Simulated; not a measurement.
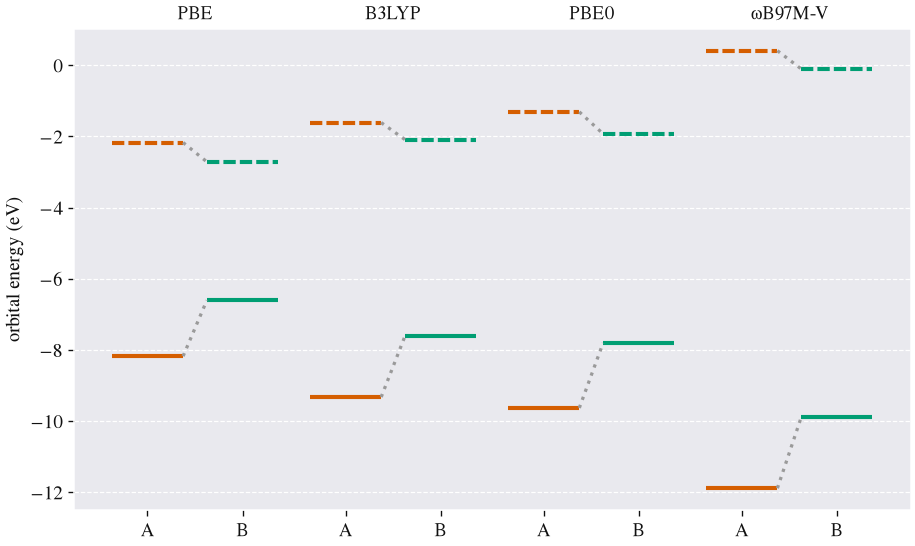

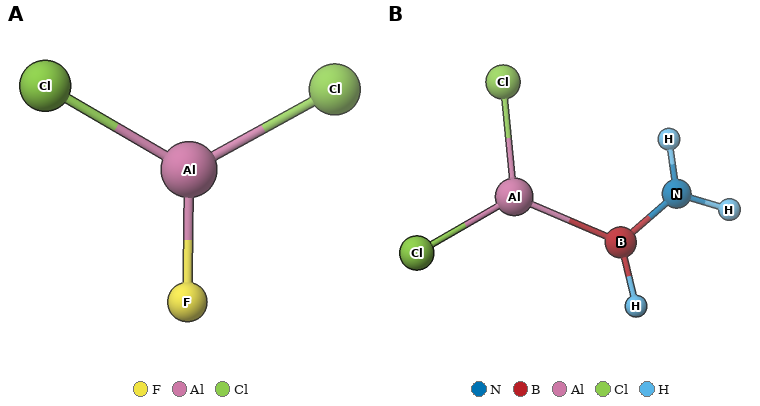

One change: A, AlCl₂F (SMILES [F][Al]([Cl])[Cl]), becomes B, AlBNH₃Cl₂ (SMILES N[BH][Al]([Cl])[Cl]). F on Al is replaced by BNH₃ (bound through B). HOMO (solid) and LUMO (dashed) computed in def2-TZVPP at PBE0-D4/def2-TZVP geometries, both minima by their frequencies, gas phase. Empty levels above zero depend strongly on the basis.

Question: What does the change do to HOMO and LUMO?

Answer: PBE: the HOMO rises by 1.57 eV, the LUMO falls by 0.54 eV, and the separation goes from 6.00 to 3.89 eV. B3LYP: the HOMO rises by 1.71 eV, the LUMO falls by 0.48 eV, and the separation goes from 7.71 to 5.52 eV. PBE0: the HOMO rises by 1.82 eV, the LUMO falls by 0.62 eV, and the separation goes from 8.32 to 5.88 eV. ωB97M-V: the HOMO rises by 1.99 eV, the LUMO falls by 0.51 eV, and the separation goes from 12.30 to 9.80 eV.

Question: Do the functionals agree on the effect?

Answer: They agree on the direction for both levels; the HOMO shift lies between 1.57 and 1.99 eV and the LUMO shift between −0.62 and −0.48 eV, while the separations themselves differ by up to 6.3 eV between functionals.

Known limits of this run: one conformer of each flexible molecule.
